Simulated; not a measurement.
# CH3AlCl2O: rigid torsion scan in Python

Wanted for CH3AlCl2O: a rigid torsion scan.

Computed with an electronic-structure code through its Python package. Level of theory: Hartree-Fock/6-31G*.

## (1) The system

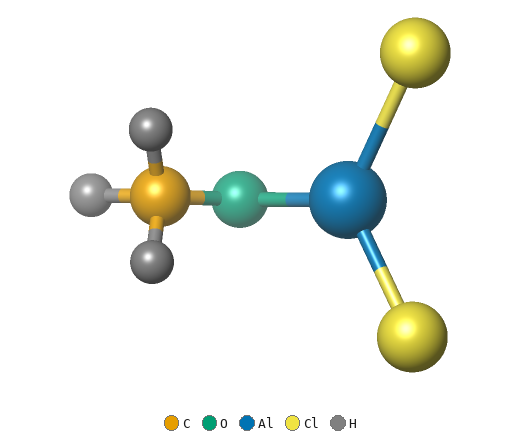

The structure that the script starts from, seen from a chosen angle (carbon amber, oxygen teal, aluminium blue, chlorine yellow, hydrogen grey).

The script holds or builds the structure itself.

## (2) Script

File ch3alcl2o_torsion.py:

```python
import dft as az
from ase import Atoms

atoms = Atoms(["C", "O", "Al", "Cl", "Cl", "H", "H", "H"], positions=[
    (-0.6066, 0.8872, -0.5271),
    (-0.1823, -0.3087, -0.9994),
    (0.6751, -1.177, 0.3631),
    (2.943, -0.8252, 0.6855),
    (-0.4127, -2.502, 1.7349),
    (0.1814, 1.6101, -0.2232),
    (-1.3628, 0.8027, 0.2909),
    (-1.1428, 1.4558, -1.3804),
])

first = (
    az.Crystal.molecule_from_ase(atoms).calculation()
    .basis(gaussian="6-31G*")
    .functional("hf")
    .relax(force_tolerance=0.02, max_steps=80)
)
atoms.positions = first.run(threads=1).report["positions_ang"]

start = atoms.get_dihedral(2, 1, 0, 5)
energies = {}
for turn in range(0, 121, 15):
    turned = atoms.copy()
    turned.set_dihedral(2, 1, 0, 5, start + turn, indices=[0, 5, 6, 7])
    job = az.Crystal.molecule_from_ase(turned).calculation().basis(gaussian="6-31G*").functional("hf")
    energies[round((start + turn) % 360)] = job.run(threads=1).report["free_energy_ev"]
floor = min(energies.values())
print("dihedral Al2-O1-C0-H5 (deg)   E - E(min) (kcal/mol)")
for angle, e in sorted(energies.items()):
    print(f"{angle:8d} {23.060548 * (e - floor):14.3f}  " + "#" * int(30 * (e - floor) / max(max(energies.values()) - floor, 1e-9)))
```

## (3) The input behind the calls

The package turns the script's settings into the engine's input (first run):

```yaml
crystal:
  periodic: [false, false, false]
  atoms:
    - { symbol: C, position_ang: [-0.6066, 0.8872, -0.5271] }
    - { symbol: O, position_ang: [-0.1823, -0.3087, -0.9994] }
    - { symbol: Al, position_ang: [0.6751, -1.177, 0.3631] }
    - { symbol: Cl, position_ang: [2.943, -0.8252, 0.6855] }
    - { symbol: Cl, position_ang: [-0.4127, -2.502, 1.7349] }
    - { symbol: H, position_ang: [0.1814, 1.6101, -0.2232] }
    - { symbol: H, position_ang: [-1.3628, 0.8027, 0.2909] }
    - { symbol: H, position_ang: [-1.1428, 1.4558, -1.3804] }
basis:
  gaussian:
    orbitals: "6-31G*"
hamiltonian:
  xc: hf
relax:
  f_tol: 0.02
  max_steps: 80
```

## (4) The run

The run is started by

```bash
python ch3alcl2o_torsion.py
```

Log:

```text
dihedral Al2-O1-C0-H5 (deg)   E - E(min) (kcal/mol)
       9          0.010  #
      24          0.083  ########
      39          0.184  ##################
      54          0.268  ##########################
      69          0.305  ##############################
      84          0.293  ############################
      99          0.260  #########################
     114          0.247  ########################
     354          0.000
```

It took 89 s on 1 thread of Arm Neoverse V1, shared host; peak memory 0.26 GiB.

## (5) Path of the relaxation of run 0

Relaxation path:

```csv
step,E - E(step 1) (eV),largest force component (eV/Å)
1,0.0000,3.8708
2,-0.9243,1.5338
3,-1.0661,0.5244
4,-1.1211,0.6365
5,-1.1703,0.2563
6,-1.2157,0.1725
7,-1.2115,0.6195
8,-1.2321,0.0918
9,-1.2426,0.0859
10,-1.2508,0.0577
11,-1.2567,0.0905
12,-1.2639,0.1210
13,-1.2657,0.1645
14,-1.2699,0.1489
15,-1.2739,0.2232
16,-1.2793,0.3849
17,-1.2859,0.0298
18,-1.2883,0.0761
19,-1.2872,0.1013
20,-1.2892,0.0310
21,-1.2898,0.0097
22,-1.2894,0.1689
23,-1.2902,0.0294
24,-1.2901,0.1095
25,-1.2904,0.0198
26,-1.2900,0.0628
27,-1.2906,0.0103
28,-1.2907,0.0123
```

Step 1 is the start. Steps 7, 19, 22, 24, 26 were tried and not accepted.

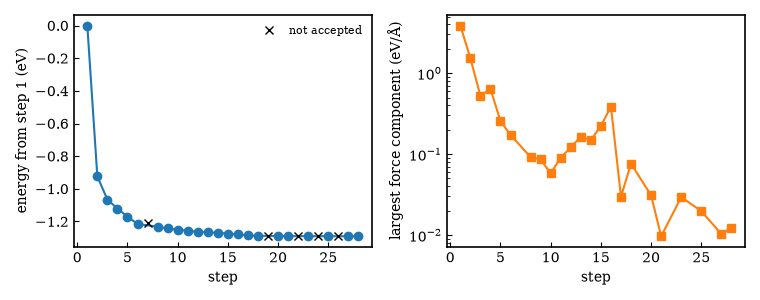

Energy and largest force along the relaxation.

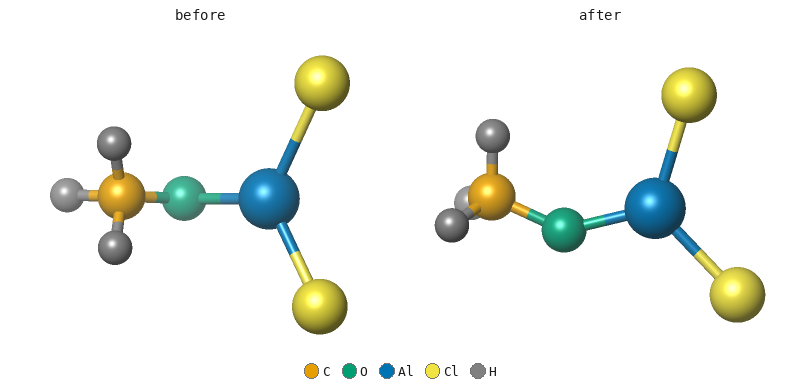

The structure before (left) and after (right) the relaxation, drawn at the same scale.

Before: Bond lengths: C1–O2 1.354 Å, O2–Al3 1.829 Å, Al3–Cl4 2.318 Å, Al3–Cl5 2.196 Å, C1–H6 1.112 Å, C1–H7 1.117 Å, C1–H8 1.157 Å. Angles: C1–O2–Al3 107.8°, O2–C1–H6 116.6°, O2–C1–H7 113.6°, O2–C1–H8 108.8°, H6–C1–H7 109.2°, H6–C1–H8 102.2°, H7–C1–H8 105.3°, O2–Al3–Cl4 119.4°, O2–Al3–Cl5 121.3°, Cl4–Al3–Cl5 119.3°.

After: Bond lengths: C1–O2 1.396 Å, O2–Al3 1.658 Å, Al3–Cl4 2.091 Å, Al3–Cl5 2.083 Å, C1–H6 1.085 Å, C1–H7 1.083 Å, C1–H8 1.084 Å. Angles: C1–O2–Al3 141.8°, O2–C1–H6 111.8°, O2–C1–H7 109.4°, O2–C1–H8 109.6°, H6–C1–H7 108.7°, H6–C1–H8 108.7°, H7–C1–H8 108.6°, O2–Al3–Cl4 121.1°, O2–Al3–Cl5 119.8°, Cl4–Al3–Cl5 119.1°.

Run 0 is this relaxation; the runs after it count from 1.

## (6) What each run gave

The 9 runs, in the order started:

```tsv
run	turn (°)	energy from run 1 (eV)	SCF cycles	CPU time (s)
1	0	0.0000	11	1.2
2	15	0.0005	11	1.2
3	30	0.0036	11	1.2
4	45	0.0080	11	1.2
5	60	0.0116	11	1.2
6	75	0.0132	11	1.2
7	90	0.0127	11	1.2
8	105	0.0113	11	1.2
9	120	0.0107	11	1.2
```

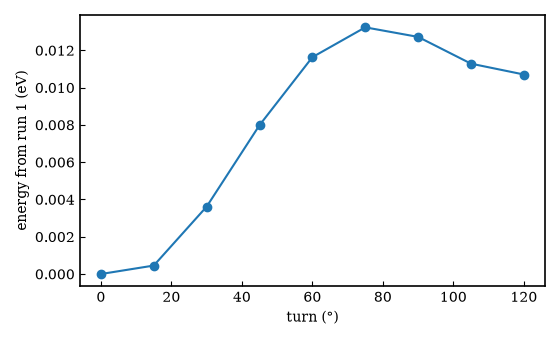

Energy against turn; lines join the points.

## (7) Outcome

| quantity | value |
| --- | --- |
| runs compared | 9 |
| range of energy | 0.013 eV |
| lowest point, turn (°) | 0 |

What this shows: The lowest point lies at a turn of 0°, the highest 0.013 eV (1.3 kJ/mol) above it at 75°. The rest of the molecule is held rigid, so the true barrier is lower. Run 0: After 22 moves the largest shift is 1.093 Å, of atom 2 (O). So large a move can change the bonding: the results belong to the relaxed structure. The scan is rigid, so its barriers lie above those of a relaxed path; they are electronic energies in a modest basis. With rigid groups the curve can differ much from the relaxed barrier, and equivalent turns needn't return to the same energy.
